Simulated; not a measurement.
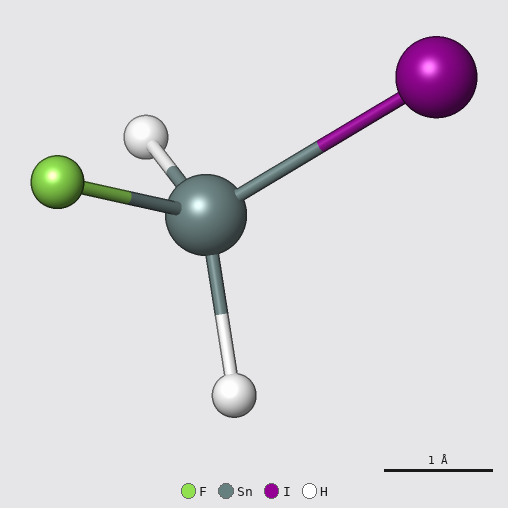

The structure as it stands in the input.

The calculation was set up as follows.

```yaml
crystal:
  periodic: [false, false, false]
  atoms:
    - {symbol: F, position_ang: [-0.963742, 0.032477, 1.587150]}
    - {symbol: Sn, position_ang: [-0.104466, 0.137475, -0.123933]}
    - {symbol: I, position_ang: [1.905615, -1.598712, -0.028846]}
    - {symbol: H, position_ang: [-1.274286, -0.369659, -1.244305]}
    - {symbol: H, position_ang: [0.486879, 1.724820, -0.231366]}
basis:
  gaussian: {orbitals: def2-SVP}
hamiltonian: {xc: {name: PBE}, dispersion: d3bjatm}
md: {timestep: 1 fs, n_steps: 30, ensemble: nve, temperature: 1500, initial_velocities: maxwell_boltzmann, seed: 305}
```

It was started with:

```sh
dft run in.yaml --threads 2 --pin off --events-out ev --progress --plain --max-ram 32768MiB --backend cpu
```

Result (its end):

```
mean field -16677.43552644 eV, -612.8844512249 hartree, gradient 1.5e-5 eV, S^2 0.000000; 1 other end points of the search recorded, 0 dependent functions left out
the calculation of the forces begins
reference -16677.43556238 eV, -612.8844525456 hartree; 29, 29 occupied and 47, 47 virtual orbitals, 871 factors
md step    30: t =    30.00 fs  T =   814.6 K  F+E_penalty+E_count = -16677.53411834 eV  E_kin = 0.315887 eV  conserved = -16677.21823103 eV  (26 SCF iters, 3 dispersion substeps)
Total energy: -16677.53415428 eV, -612.8880757311 hartree
Atom 0 at    -1.130343     0.130651     1.613781 Å, force     0.827205     0.082099    -0.899373 eV/Å
Atom 1 at    -0.059266     0.103634    -0.101963 Å, force    -2.532005     0.953613    -0.415112 eV/Å
Atom 2 at     1.889313    -1.579544    -0.049843 Å, force     1.272869    -0.823886     0.253687 eV/Å
Atom 3 at    -1.186879    -0.696323    -1.257833 Å, force     0.386612     0.405964     0.544282 eV/Å
Atom 4 at     0.268696     1.773287    -0.663678 Å, force     0.045319    -0.617791     0.516515 eV/Å
Dipole moment:     0.237555     0.125002    -0.384131 e Å
```

The calculation finished and met its thresholds.

The calculation behind this (5 atoms in its input) needed 53 s (wall time) on 2 threads (processor not recorded). The program was a development build.
